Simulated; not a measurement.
# Run report: TlCo, band-structure calculation

The run: band-structure calculation of TlCo (P2₁3, 8 atoms in the cell). Method and program: DFT with r2SCAN, PAW plane waves, no spin polarisation.

The structure is a generated one, with these elements put on the sites of a known structure type; it need not be a known phase. Figures and captions count atoms from 1; the log counts them from 0 in places.

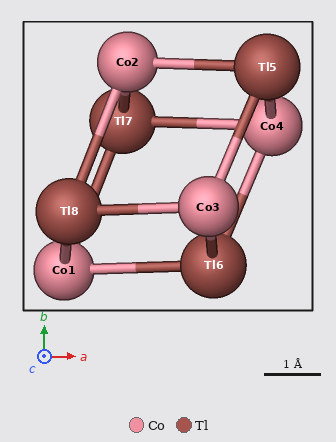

**Figure 1.** The input geometry (ball-and-stick view of the cell of the calculation, along the c axis; atoms are numbered from 1 in the order of the input).

### Results in brief

| quantity | value |
| --- | --- |
| outcome | converged |
| space group (tolerance 0.01 Å) | P2₁3 (198) |
| electrons treated | 120 |
| free energy | −66353.5514 eV |
| Fermi energy | 14.566 eV |
| pressure | −4.21 GPa |
| largest force (length of the vector) | 0.288 eV/Å |
| hardware | 1 thread of an x86-64 CPU, shared host |
| wall time | 3.6 min |
| peak memory | 1 GiB |

The run has no spin polarisation, so a magnetic state may lie lower. Spin–orbit coupling is left out, which matters for Tl.

### The input
```yaml
crystal:
  lattice:
    - [5.160837, 0.0, 0.0]
    - [0.0, 5.160837, 0.0]
    - [0.0, 0.0, 5.160837]
  atoms:
    - { symbol: Co, position: [0.14, 0.14, 0.14] }
    - { symbol: Co, position: [0.36, 0.86, 0.64] }
    - { symbol: Co, position: [0.64, 0.36, 0.86] }
    - { symbol: Co, position: [0.86, 0.64, 0.36] }
    - { symbol: Tl, position: [0.843, 0.843, 0.843] }
    - { symbol: Tl, position: [0.657, 0.157, 0.343] }
    - { symbol: Tl, position: [0.343, 0.657, 0.157] }
    - { symbol: Tl, position: [0.157, 0.343, 0.657] }
  symmetry: { tolerance: 0.0003 }
kpoints:
  mp_grid: { grid: [7, 7, 7], shift: [0, 0, 0] }
  band_path:
    path:
      - [0.0, 0.0, 0.0]
      - [0.0, 0.5, 0.0]
      - [0.5, 0.5, 0.0]
      - [0.0, 0.0, 0.0]
      - [0.5, 0.5, 0.5]
      - [0.0, 0.5, 0.0]
      - [0.5, 0.5, 0.5]
      - [0.5, 0.5, 0.0]
      - [0.5, 0.0, 0.0]
    npoints: 8
magnetization:
  spin_polarized: false
scf:
  occupations: { method: gaussian, width: 0.1037 }
  lower_state_search: "off"
  max_iter: 200
hamiltonian:
  pseudopotentials: { kind: paw }
  xc: r2scan
basis:
  ecutwfc: 500
  fft_grid_basis: typed
output:
  forces: true
  stress: true
  eigenvalues: true
  bader: true
  populations: true
  elf: true
  write_potential: true
  volumetric_format: npy
  dos:
    e_range: [-12, 8]
    de: 0.05
    projected: { site_lists: { Co: [Co], Tl: [Tl] } }
  write_density: true
checkpoint:
  read: saved_state
```

Launched with:
```bash
dft run input.yaml --threads 1 --pin off --max-ram 2560MiB --backend cpu --events-out ev --progress --plain --runs-dir out
```

### The program's output
```
Engine: dft, x86_64-unknown-linux-gnu
Pseudopotentials: kind: paw
Pseudopotential: Co, paw, valence charge 17, recommended cutoff 500 eV (meta_gga), Co.paw
Pseudopotential: Tl, paw, valence charge 13, recommended cutoff 500 eV (meta_gga), Tl.paw
Functional definition: r2SCAN
  parameter k0 = 0.174
  parameter k1 = 0.065
  parameter a1 = 4.9479
  exchange = r2scan_x(k0 = k0, k1 = k1, a1 = a1)
  correlation = r2scan_c
Crystal: 8 atoms, lattice volume = 137.455 Å³
Basis set: ecut = 500 eV, 3431 PW (Γ), exchange–correlation on 160×160×160 points (64 copies of the dense FFT grid, shifted against one another)
Bands: 72, of which v1, the nominal top of the filled ones, is band 60 counted from 1 (59 counted from 0)
Symmetry: 12 space group operations
Space group: P213 (ITA 198), of the structure as read, at distance tolerance 1.5e-3 Å
k-points: 24 of 343 (time reversal used)
Non-local potential: Co, projectors of the file, l = 0: 3, l = 1: 2, l = 2: 3, l = 3: 1
Non-local potential: Tl, projectors of the file, l = 0: 2, l = 1: 2, l = 2: 2, l = 3: 1
PAW form: soft (Blöchl's): semilocal exchange-correlation on the pseudo side does not see the compensation charge
PAW frozen core: Co, regenerated for the run's functional (the file was generated under x = pbe(κ = 0.804, μ = 0.2195149727645171), c = pbe(β = 0.06672455060314922))
PAW frozen core: Tl, regenerated for the run's functional (the file was generated under x = pbe(κ = 0.804, μ = 0.2195149727645171), c = pbe(β = 0.06672455060314922))
PAW one-centre angular grid: Co, 590 points (default); XC on 160 Gauss nodes
PAW one-centre angular grid: Tl, 590 points (default); XC on 160 Gauss nodes
Initial density: read from a saved state, or passed on in memory by an earlier SCF of this step, an earlier step, the calling program or the single point that the run made first
Initial wavefunctions: pseudopotential atomic-orbital guess
Functional: x = r2scan, c = r2scan; τ floored in thin density (d = 2e-4 eV/Å³)
iter 1 solved again at ethr=7.24e-6 eV; its pass at ethr=3.10e-3 eV (dr2=8.69e-3 eV) is discarded
SCF iter   1: F=-66353.544939 eV  HF=-66353.512903 eV  |F-HF|=3.20e-2  |Δ(HF+E_count)|=         —  Δρ=4.57e-3  dr2=6.94e-3  dr2_τ=1.59e-2  ethr=7.24e-6  ⟨swp⟩=2.0  Hψ=9368  notcnv=0
preconditioner: auto → Kerker (q_TF=auto, 2.667 Å⁻¹)  [metal: Δε(μ)=0.024 eV  Ē_g=9.982 eV  σ=0.104 eV  W_gap=0.13  n_scr=32 (ndim 8)  ℏωp=29.7 eV  f_vac=0.000  D(μ)=10.28/eV (n_scr^D=122)]
SCF iter   2: F=-66353.541448 eV  HF=-66353.546253 eV  |F-HF|=4.81e-3  |Δ(HF+E_count)|=   3.34e-2  Δρ=4.31e-3  dr2=1.21e-2  dr2_τ=1.48e-3  ethr=5.79e-6  ⟨swp⟩=2.1  Hψ=3234  notcnv=0
SCF iter   3: F=-66353.551004 eV  HF=-66353.545573 eV  |F-HF|=5.43e-3  |Δ(HF+E_count)|=   6.80e-4  Δρ=2.18e-3  dr2=6.53e-4  dr2_τ=1.47e-3  ethr=5.79e-6  ⟨swp⟩=2.0  Hψ=2189  notcnv=0
SCF iter   4: F=-66353.551397 eV  HF=-66353.551361 eV  |F-HF|=3.63e-5  |Δ(HF+E_count)|=   5.79e-3  Δρ=1.89e-4  dr2=2.65e-5  dr2_τ=8.80e-6  ethr=5.44e-7  ⟨swp⟩=2.0  Hψ=3274  notcnv=0
SCF iter   5: F=-66353.551433 eV  HF=-66353.551429 eV  |F-HF|=3.62e-6  |Δ(HF+E_count)|=   6.81e-5  Δρ=9.63e-5  dr2=5.92e-6  dr2_τ=4.58e-7  ethr=2.21e-8  ⟨swp⟩=2.9  Hψ=3346  notcnv=0
SCF iter   6: F=-66353.551434 eV  HF=-66353.551434 eV  |F-HF|=3.62e-7  |Δ(HF+E_count)|=   5.44e-6  Δρ=3.16e-5  dr2=1.07e-6  dr2_τ=2.22e-8  ethr=4.93e-9  ⟨swp⟩=2.0  Hψ=2799  notcnv=0
SCF iter   7: F=-66353.551435 eV  HF=-66353.551435 eV  |F-HF|=3.27e-8  |Δ(HF+E_count)|=   3.31e-7  Δρ=7.26e-6  dr2=6.47e-8  dr2_τ=3.25e-9  ethr=8.33e-11  ⟨swp⟩=7.0  Hψ=11155  notcnv=0
SCF 1 converged in 7 iterations: F = -66353.551435 eV  dr2 = 6.47e-8
  greatest PAW one-centre occupation: 1.004 electrons in one spin orbital (limit 2), on the Co atom at site 0 (counted from 0), in its partial waves of l = 1
```

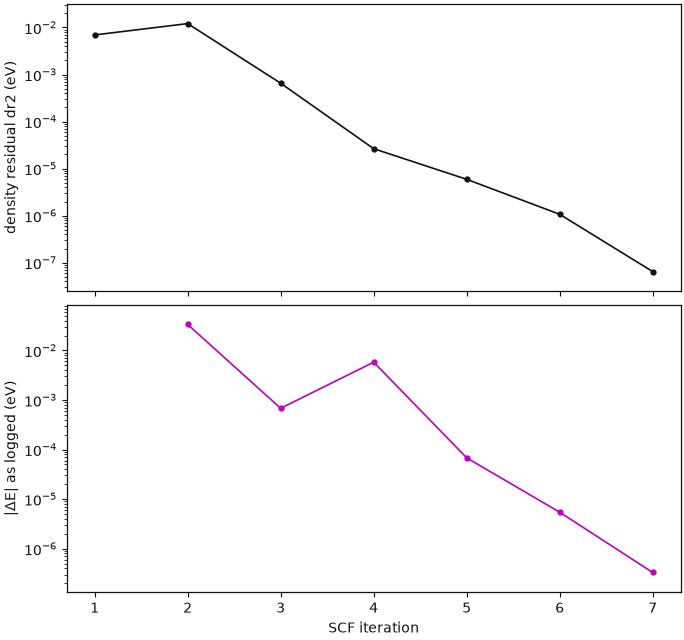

**Figure 2.** Convergence of the self-consistent field: density residual dr2 and size of the energy change against the SCF iteration. The residual falls almost steadily, with no more than small rises.

```
NSCF: frozen V_eff on 65 k-points
SCF converged after 7 iterations
Free energy (F): -66353.551435 eV
Harris-Foulkes:  -66353.551435 eV  (|F-HF|=3.27e-8)
Internal energy: -66353.495445 eV  (E = F + TS)
E sigma→0 (E₀):  -66353.523440 eV
Entropy (-TS):   -0.055990 eV (-6.999 meV/atom)
Fermi energy:    14.566084 eV
--- Per-component energies (eV) ---
  E_band       = -1043.479028
  E_kinetic    = 3165.673075
  E_local      = -16694.030320  (includes V_loc(G=0)·N_el)
  E_nonlocal   = 3138.712826
  E_hartree    = 6995.888791
  E_xc         = -1490.731053
  E_vxc        = -1526.941743  (∫ρ·V_xc dr)
  E_paw        = -46906.761262  (= ΣΔE_a)
  E_vpaw       = -3223.754929  (= ΣTr[D̂ρ^β])
  E_aug_tail   = 0.000199  (compensation charges beyond the density's cutoff)
  E_vtau       = 105.097089  (kinetic-family band-sum trace: ∫τ·v_τ [+ j·A + Jᵃ·Aᵃ] dr)
  E_ewald      = -14565.225922
  E_core_change = 2.978219  (= ΣΔE_core)
  E_smearing   = -0.055990  (= −TS)
  E_closure    = -0.000000  (closes the sum)
  Σ components = -66353.551435   (vs F -66353.551435, Δ=0.00e0)
--- Forces (eV/Å), atoms counted from 1 ---
  atom   1  Co     0.04110131     0.04110131     0.04110131
  atom   2  Co    -0.04110131    -0.04110131     0.04110131
  atom   3  Co     0.04110131    -0.04110131    -0.04110131
  atom   4  Co    -0.04110131     0.04110131    -0.04110131
  atom   5  Tl    -0.16644477    -0.16644477    -0.16644477
  atom   6  Tl     0.16644477     0.16644477    -0.16644477
  atom   7  Tl    -0.16644477     0.16644477     0.16644477
  atom   8  Tl     0.16644477    -0.16644477     0.16644477
  max |Σ_I F_I| component: 5.55e-17 eV/Å
--- Stress (GPa, compression-positive) ---
       -4.205591      -0.000000       0.000000
       -0.000000      -4.205591       0.000000
        0.000000       0.000000      -4.205591
  P = ⅓ Tr σ = -4.2056 GPa (-42.056 kbar)
--- Band table (eV; the first three rows and the last of 24) ---
  k-point 0: bands = ["-82.9478", "-82.9466", "-82.9466", "-82.9466", "-44.9400", "-44.9400", "-44.9400", "-44.9340", "-44.7914", "-44.7914", "-44.7914", "-44.7855", "-44.7855", "-44.7832", "-44.7832", "-44.7832", "2.1901", "2.1901", "2.1901", "2.3220", "2.3220", "2.3220", "2.5175", "2.5175", "2.5175", "2.5305", "2.6647", "2.6647", "2.8265", "2.8265", "2.8265", "3.0212", "3.0212", "3.0212", "3.1216", "3.1216", "3.4401", "8.6174", "8.6174", "8.6174", "11.7395", "11.7395", "11.7395", "12.9060", "13.0448", "13.0448", "13.0448", "13.3157", "13.3157", "13.3157", "13.3705", "13.3705", "13.8745", "13.8745", "13.8745", "14.3422", "14.3422", "14.5212", "14.5212", "14.5212", "14.8195", "14.8195", "14.8195", "17.6474", "17.6474", "17.6474", "18.6959", "18.6959", "19.2945", "19.2945", "19.2945", "19.6282"]
  k-point 1: bands = ["-82.9477", "-82.9468", "-82.9466", "-82.9465", "-44.9406", "-44.9401", "-44.9392", "-44.9342", "-44.7925", "-44.7917", "-44.7900", "-44.7854", "-44.7852", "-44.7836", "-44.7835", "-44.7830", "2.1802", "2.1865", "2.2048", "2.2901", "2.3187", "2.3686", "2.4419", "2.5411", "2.5664", "2.5903", "2.6312", "2.6426", "2.7852", "2.8238", "2.8294", "2.9574", "3.0278", "3.1037", "3.1052", "3.1253", "3.5815", "7.7329", "8.7208", "9.2404", "11.2634", "11.8138", "12.3633", "12.6332", "12.8363", "12.9854", "13.2777", "13.3248", "13.3442", "13.3983", "13.4075", "13.4098", "13.8248", "13.8473", "13.9278", "14.2973", "14.3139", "14.3408", "14.4828", "14.5916", "14.7876", "14.8001", "15.4486", "16.7293", "17.1110", "17.7227", "17.7417", "18.8391", "19.2726", "19.3099", "19.8998", "20.3833"]
  k-point 2: bands = ["-82.9476", "-82.9470", "-82.9466", "-82.9465", "-44.9408", "-44.9403", "-44.9381", "-44.9348", "-44.7932", "-44.7924", "-44.7885", "-44.7853", "-44.7845", "-44.7842", "-44.7841", "-44.7830", "2.1711", "2.2005", "2.2259", "2.2656", "2.3038", "2.4113", "2.4352", "2.4826", "2.5805", "2.5936", "2.6455", "2.7094", "2.7254", "2.7978", "2.8283", "2.9279", "3.0004", "3.0531", "3.1575", "3.1694", "4.0040", "6.6603", "9.0088", "9.6469", "11.1819", "11.9623", "12.2272", "12.5377", "12.8028", "12.9688", "13.2785", "13.3548", "13.4078", "13.4150", "13.4713", "13.5964", "13.7752", "13.8099", "13.9882", "14.1869", "14.2017", "14.2630", "14.4815", "14.4816", "14.7386", "14.7972", "16.0994", "16.4407", "16.5635", "16.6866", "17.3253", "19.1428", "19.5673", "19.6343", "20.1521", "21.1889"]
  k-point 23: bands = ["-82.9470", "-82.9470", "-82.9468", "-82.9468", "-44.9392", "-44.9391", "-44.9381", "-44.9379", "-44.7917", "-44.7915", "-44.7903", "-44.7900", "-44.7833", "-44.7832", "-44.7826", "-44.7826", "2.2500", "2.2605", "2.2849", "2.2926", "2.3253", "2.3451", "2.3703", "2.3839", "2.5731", "2.5888", "2.6057", "2.6083", "2.8399", "2.8940", "2.9076", "2.9185", "2.9675", "2.9806", "2.9865", "3.0502", "6.8516", "7.1615", "7.6560", "7.9047", "9.9929", "10.2317", "10.9097", "11.1287", "13.2777", "13.2927", "13.3217", "13.3803", "13.4390", "13.4600", "13.5007", "13.5157", "14.0700", "14.0751", "14.1116", "14.1215", "14.1244", "14.1525", "14.2373", "14.2523", "14.6170", "14.6569", "14.8070", "14.8687", "19.8683", "20.1526", "21.1587", "21.6496", "21.7060", "21.8018", "22.0168", "22.2093"]
--- Löwdin populations: 8 sites ---
  site symbol       q [e]
     0     Co     16.4622
     1     Co     16.4622
     2     Co     16.4622
     3     Co     16.4622
     4     Tl     13.4016
     5     Tl     13.4016
     6     Tl     13.4016
     7     Tl     13.4016
  spilling = 0.004539 (of n_electrons = 120.000000)
--- Bader charges: 8 sites ---
  site symbol  charge [e]  shift [e]
     0     Co      0.0453     0.0002
     1     Co      0.0454     0.0002
     2     Co      0.0454     0.0002
     3     Co      0.0454     0.0002
     4     Tl     -0.0453     0.0002
     5     Tl     -0.0454     0.0002
     6     Tl     -0.0454     0.0002
     7     Tl     -0.0453     0.0002
  estimated error of the sums over rays = 5.5e-4 e
```

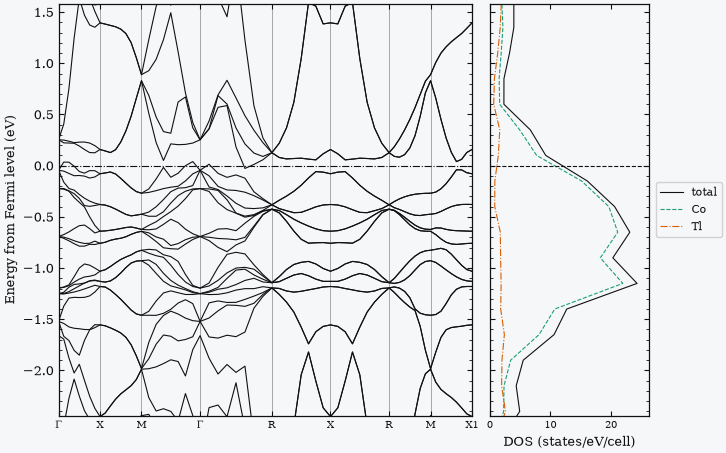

**Figure 3.** Band structure along Γ–X–M–Γ–R–X–R–M–X1 and density of states (projected on Löwdin-orthogonalised atomic shells), with energies from the Fermi level.

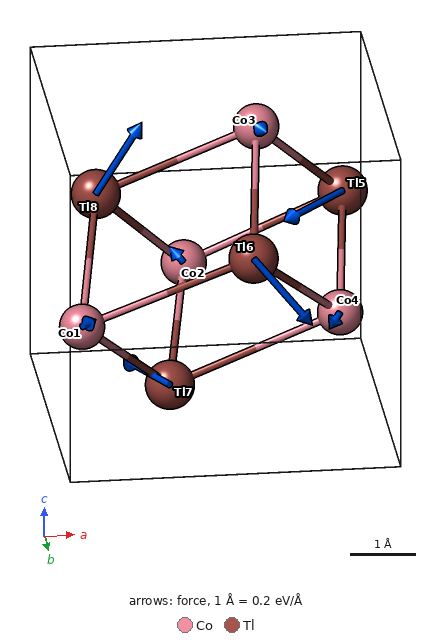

**Figure 4.** Forces on the atoms as blue arrows (ball-and-stick view of the cell of the calculation, seen at an oblique angle; atoms are numbered from 1 in the order of the input). The largest act on all 4 Tl atoms (0.29 eV/Å). The geometry is not a stationary point of this energy.

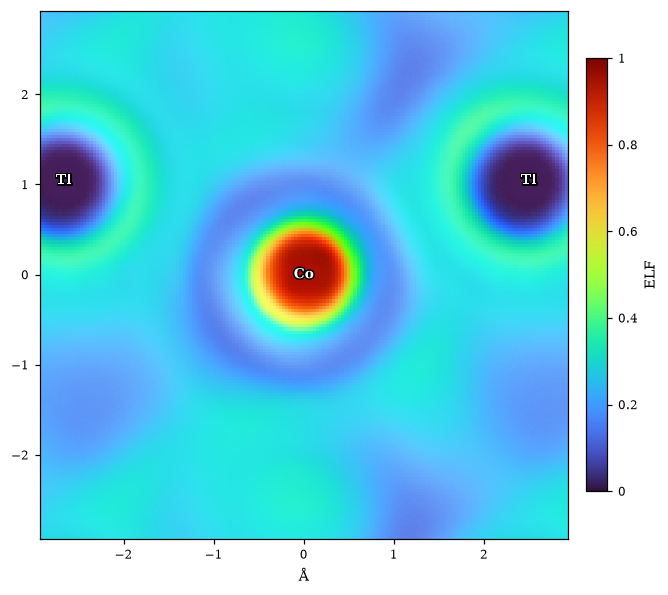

**Figure 5.** Electron localisation function on the (010) plane of the conventional cell. The section cuts through Co and Tl sites. Tl–Co (2.71 Å): the ELF is about 0.30 at the midpoint (no shared electron pair). Tl–Co (2.87 Å): the ELF is about 0.25 at the midpoint (no localised pair between them). The strong features right at Co lie inside the PAW spheres (semicore, d or f shells) and say nothing about bonding. The fields are those of the smooth PAW valence density.
